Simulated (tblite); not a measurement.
# C5H5N (SMILES CC#CC1=NC1): GFN1-xTB

Aim: the electronic atomisation energy of C5H5N at GFN1-xTB, from 4 runs. 

The results are computed with tblite 0.8.0.

16 further runs of the same task are left out: 16 set aside as unsound or not needed.

### 1 The system as given

C5H5N has 11 atoms, charge 0, and is taken as a singlet. As SMILES, `CC#CC1=NC1`. Geometry: relaxed at GFN2-xTB.

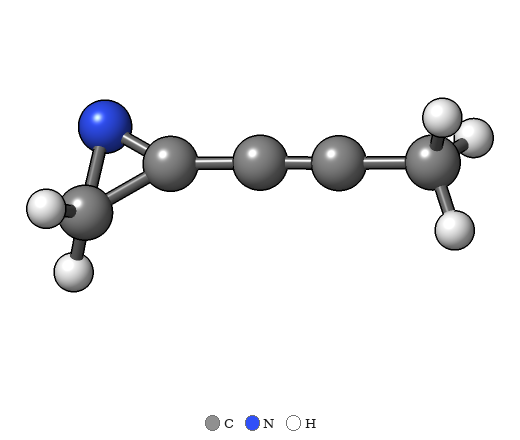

Viewed from a chosen angle; carbon grey, nitrogen blue, hydrogen white.

### 2 Energy and gradient at GFN1-xTB

run.py reads:

```python
import json
import numpy as np
from tblite.interface import Calculator
from tblite.interface import symbols_to_numbers

geometry = """
C     -0.386410    -1.611280     1.993400
C     -0.254130    -0.626210     0.954110
C     -0.153410     0.213160     0.090990
C     -0.024590     1.141130    -0.909170
N     -0.323760     2.278500    -1.373500
C      0.593040     1.449050    -2.197650
H      0.447880    -2.311920     1.959230
H     -1.317070    -2.161890     1.855080
H     -0.409230    -1.124950     2.968550
H      1.634350     1.743600    -2.237350
H      0.193320     1.010810    -3.103680
"""
lines = [l.split() for l in geometry.strip().splitlines()]
symbols = [l[0] for l in lines]
numbers = np.array(symbols_to_numbers(symbols))
positions = np.array([l[1:4] for l in lines], float) / 0.529177210903

calc = Calculator("GFN1-xTB", numbers, positions, charge=0, uhf=0)
calc.set("accuracy", 0.1)
calc.add("spin-polarization", 1.0)
wfn = calc.singlepoint()

print(f"E(total): {wfn.get('energy'):.8f} Eh")
eps = np.atleast_2d(wfn.get("orbital-energies")) * 27.211386
occ = np.atleast_2d(wfn.get("orbital-occupations"))
filled = occ.sum(axis=0) if eps.shape[0] == 1 else occ[0]
homo = np.nonzero(filled > 0.5)[0].max()
print("  MO   occupation   energy/eV")
for i in range(max(0, homo - 4), min(eps.shape[1], homo + 5)):
    print(f"{i + 1:4d} {filled[i]:10.4f} {eps[0, i]:12.4f}")
mu = wfn.get("dipole") * 2.541746
print(f"Dipole moment: {np.linalg.norm(mu):.4f} D, components " + " ".join(f"{c:.4f}" for c in mu))
q = wfn.get("charges")
g = wfn.get("gradient")
print("atom     charge      dE/dx        dE/dy        dE/dz   (Eh/bohr)")
for i, s in enumerate(symbols):
    print(f"{s:<2}{i + 1:<3} {q[i]:9.4f} {g[i, 0]:12.7f} {g[i, 1]:12.7f} {g[i, 2]:12.7f}")
print(f"gradient norm {np.linalg.norm(g):.6f} Eh/bohr")
out = {k: np.asarray(wfn.get(k)).tolist() for k in ("energy", "gradient", "charges", "dipole", "orbital-energies", "orbital-occupations")}
out.update(symbols=symbols, positions=(positions * 0.529177210903).tolist())
json.dump(out, open("results.json", "w"))
```

Run with:

```console
$ python run.py
```

Output:

```text
------------------------------------------------------------
  cycle        total energy    energy error   density error
------------------------------------------------------------
      1     -16.18990891560  -1.6503356E+01   4.8862849E-01
      2     -16.28977721641  -9.9868301E-02   3.0771721E-01
      3     -16.29186611995  -2.0889035E-03   1.5914598E-01
      4     -16.31826678919  -2.6400669E-02   1.2204306E-02
      5     -16.31879934899  -5.3255980E-04   1.5693777E-03
      6     -16.31880745391  -8.1049173E-06   3.7817141E-04
      7     -16.31880787095  -4.1703944E-07   1.1805597E-04
      8     -16.31880788664  -1.5694990E-08   3.7705237E-05
      9     -16.31880788742  -7.8040685E-10   1.8347007E-05
     10     -16.31880788782  -3.9713655E-10   2.7220770E-06
     11     -16.31880788785  -2.7622349E-11   1.1427255E-06
------------------------------------------------------------

 total:                                   0.016 sec
E(total): -16.31880789 Eh
  MO   occupation   energy/eV
  11     1.0000     -13.6509
  12     1.0000     -13.1544
  13     1.0000     -12.6639
  14     1.0000     -11.6303
  15     1.0000     -11.4248
  16     0.0000      -8.0306
  17     0.0000      -5.9334
  18     0.0000      -4.2511
  19     0.0000      -3.7922
Dipole moment: 3.9325 D, components 0.9017 -3.5507 1.4297
atom     charge      dE/dx        dE/dy        dE/dz   (Eh/bohr)
C 1     -0.0581    0.0007097    0.0037960   -0.0037164
C 2     -0.0066   -0.0007040   -0.0033054    0.0033306
C 3     -0.0672    0.0016658    0.0009759   -0.0031765
C 4      0.2009   -0.0020628   -0.0051530    0.0075779
N 5     -0.3067   -0.0013108    0.0013109    0.0011009
C 6      0.0325    0.0007172    0.0025577   -0.0033929
H 7      0.0503   -0.0005513    0.0013649   -0.0009909
H 8      0.0551    0.0009358    0.0015407   -0.0008494
H 9      0.0535   -0.0000602    0.0004781   -0.0017879
H 10     0.0232   -0.0009842   -0.0024447    0.0001883
H 11     0.0232    0.0016449   -0.0011211    0.0017164
gradient norm 0.014176 Eh/bohr
```

Run time: 0.26 s. Hardware: 1 thread of Intel Xeon at 2.70GHz, shared host.

### 3 The C atom: the energy at GFN1-xTB

script.py reads:

```python
import json
import numpy as np
from tblite.interface import Calculator

symbols = ["C"]
numbers = np.array([6])
positions = np.array([  # bohr
    [0.000000, 0.000000, 0.000000],
])

calc = Calculator("GFN1-xTB", numbers, positions, charge=0, uhf=2)
calc.set("accuracy", 0.1)
calc.add("spin-polarization", 1.0)
result = calc.singlepoint()

print(f"Energy: {result.get('energy') * 2625.4996:.8f} kJ/mol")
eps = np.atleast_2d(result.get("orbital-energies")) * 27.211386
occ = np.atleast_2d(result.get("orbital-occupations"))
filled = occ.sum(axis=0) if eps.shape[0] == 1 else occ[0]
homo = np.nonzero(filled > 0.5)[0].max()
print(f"HOMO {eps[0, homo]:.4f} eV")
if homo + 1 < eps.shape[1]:
    print(f"LUMO {eps[0, homo + 1]:.4f} eV, gap {eps[0, homo + 1] - eps[0, homo]:.4f} eV")
mu = result.get("dipole") * 2.541746
print(f"|mu|: {np.linalg.norm(mu):.4f} D, components " + " ".join(f"{c:.4f}" for c in mu))
q = result.get("charges")
print("Charges:", " ".join(f"{s}{i + 1}={c:+.4f}" for i, (s, c) in enumerate(zip(symbols, q))))
out = {k: np.asarray(result.get(k)).tolist() for k in ("energy", "gradient", "charges", "dipole", "orbital-energies", "orbital-occupations")}
out.update(symbols=symbols, positions=(positions * 0.529177210903).tolist())
json.dump(out, open("results.json", "w"))
```

Run with:

```console
$ python script.py
```

Output:

```text
------------------------------------------------------------
  cycle        total energy    energy error   density error
------------------------------------------------------------
      1     -1.784671808014  -1.7846718E+00   1.0000000E+00
      2     -1.784671808014   0.0000000E+00   6.0000000E-01
      3     -1.784671808014   0.0000000E+00   3.5996400E-05
      4     -1.784671808014   0.0000000E+00   1.1191048E-13
------------------------------------------------------------

 total:                                   0.001 sec
Energy: -4685.65511807 kJ/mol
HOMO -11.2868 eV
|mu|: 0.0000 D, components 0.0000 0.0000 0.0000
Charges: C1=+0.0000
```

Wall time 0.24 s (1 thread of Intel Xeon at 2.70GHz, shared host).

### 4 The H atom: a single-point energy at GFN1-xTB

molecule.xyz reads:

```xyz
1

H      0.000000     0.000000     0.000000
```

run.py reads:

```python
# GFN1-xTB single point
import json
import numpy as np
from tblite.interface import Calculator
from tblite.interface import symbols_to_numbers

symbols = list(map(str, np.loadtxt("molecule.xyz", skiprows=2, usecols=0, dtype=str, ndmin=1)))
numbers = np.array(symbols_to_numbers(symbols))
positions = np.loadtxt("molecule.xyz", skiprows=2, usecols=(1, 2, 3), ndmin=2) / 0.52917721

tb = Calculator("GFN1-xTB", numbers, positions, charge=0, uhf=1)
tb.set("accuracy", 0.1)
tb.add("spin-polarization", 1.0)
wfn = tb.singlepoint()

print(f"Total energy: {wfn.get('energy'):.8f} Eh")
eps = np.atleast_2d(wfn.get("orbital-energies")) * 27.211386
occ = np.atleast_2d(wfn.get("orbital-occupations"))
filled = occ.sum(axis=0) if eps.shape[0] == 1 else occ[0]
homo = np.nonzero(filled > 0.5)[0].max()
print(f"HOMO {eps[0, homo]:.4f} eV")
if homo + 1 < eps.shape[1]:
    print(f"LUMO {eps[0, homo + 1]:.4f} eV, gap {eps[0, homo + 1] - eps[0, homo]:.4f} eV")
mu = wfn.get("dipole") * 2.541746
print(f"Dipole moment: {np.linalg.norm(mu):.4f} D, components " + " ".join(f"{c:.4f}" for c in mu))
q = wfn.get("charges")
print("Charges:", " ".join(f"{s}{i + 1}={c:+.4f}" for i, (s, c) in enumerate(zip(symbols, q))))
out = {k: np.asarray(wfn.get(k)).tolist() for k in ("energy", "gradient", "charges", "dipole", "orbital-energies", "orbital-occupations")}
out.update(symbols=symbols, positions=(positions * 0.529177210903).tolist())
json.dump(out, open("results.json", "w"))
```

Run with:

```console
$ python run.py
```

Output:

```text
------------------------------------------------------------
  cycle        total energy    energy error   density error
------------------------------------------------------------
      1    -0.4372419744618  -4.3724197E-01   5.0000000E-01
      2    -0.4372419744618   0.0000000E+00   3.0000000E-01
      3    -0.4372419744618   0.0000000E+00   1.7998200E-05
      4    -0.4372419744618   0.0000000E+00   1.4044321E-14
------------------------------------------------------------

 total:                                   0.001 sec
Total energy: -0.43724197 Eh
HOMO -12.8725 eV
LUMO -4.1209 eV, gap 8.7516 eV
Dipole moment: 0.0000 D, components 0.0000 0.0000 0.0000
Charges: H1=+0.0000
```

Wall time 0.26 s (1 thread of Intel Xeon at 2.70GHz, shared host).

### 5 The N atom: a single-point energy at GFN1-xTB

xtb_job.py reads:

```python
import json
import numpy as np
from tblite.interface import Calculator

symbols = ["N"]
numbers = np.array([7])
positions = np.array([  # bohr
    [0.000000, 0.000000, 0.000000],
])

tb = Calculator("GFN1-xTB", numbers, positions, charge=0, uhf=3)
tb.set("accuracy", 0.1)
tb.add("spin-polarization", 1.0)
sp = tb.singlepoint()

print(f"Total energy: {sp.get('energy'):.8f} Eh")
eps = np.atleast_2d(sp.get("orbital-energies")) * 27.211386
occ = np.atleast_2d(sp.get("orbital-occupations"))
filled = occ.sum(axis=0) if eps.shape[0] == 1 else occ[0]
homo = np.nonzero(filled > 0.5)[0].max()
print("  MO   occupation   energy/eV")
for i in range(max(0, homo - 4), min(eps.shape[1], homo + 5)):
    print(f"{i + 1:4d} {filled[i]:10.4f} {eps[0, i]:12.4f}")
mu = sp.get("dipole") * 2.541746
print(f"Dipole moment: {np.linalg.norm(mu):.4f} D, components " + " ".join(f"{c:.4f}" for c in mu))
q = sp.get("charges")
print("Charges:", " ".join(f"{s}{i + 1}={c:+.4f}" for i, (s, c) in enumerate(zip(symbols, q))))
out = {k: np.asarray(sp.get(k)).tolist() for k in ("energy", "gradient", "charges", "dipole", "orbital-energies", "orbital-occupations")}
out.update(symbols=symbols, positions=(positions * 0.529177210903).tolist())
json.dump(out, open("results.json", "w"))
```

Run the same way, it converges to -3.00978 Eh (log not shown).

### 6 What came out

Level: GFN1-xTB.

| quantity | value |
| --- | --- |
| molecule: total energy | -16.31881 Eh |
| molecule: dipole moment | 3.93 D |
| molecule: HOMO energy | -11.42 eV |
| molecule: LUMO energy | -8.03 eV |
| molecule: HOMO–LUMO gap | 3.39 eV |
| molecule: largest force on an atom | 0.483 eV/Å |
| C atom: total energy | -1.78467 Eh |
| C atom: dipole moment | 0.00 D |
| C atom: HOMO energy (as the program lists it) | -11.29 eV |
| C atom: largest force on an atom | 0.000 eV/Å |
| H atom: total energy | -0.43724 Eh |
| H atom: dipole moment | 0.00 D |
| H atom: HOMO energy (as the program lists it) | -12.87 eV |
| H atom: largest force on an atom | 0.000 eV/Å |
| N atom: total energy | -3.00978 Eh |
| N atom: dipole moment | 0.00 D |
| N atom: HOMO energy (as the program lists it) | -14.97 eV |
| N atom: largest force on an atom | 0.000 eV/Å |
| electronic atomisation energy | 59.850 eV |

**Reading.** Taking the molecule apart into free atoms costs 59.85 eV (5775 kJ/mol), before zero-point energy and without spin-orbit coupling. The largest force (molecule) is 0.48 eV/Å: the shape isn't a stationary point for this species at this level. Tight-binding and semi-empirical models aren't fitted to free atoms, so this value can be far from the true one.
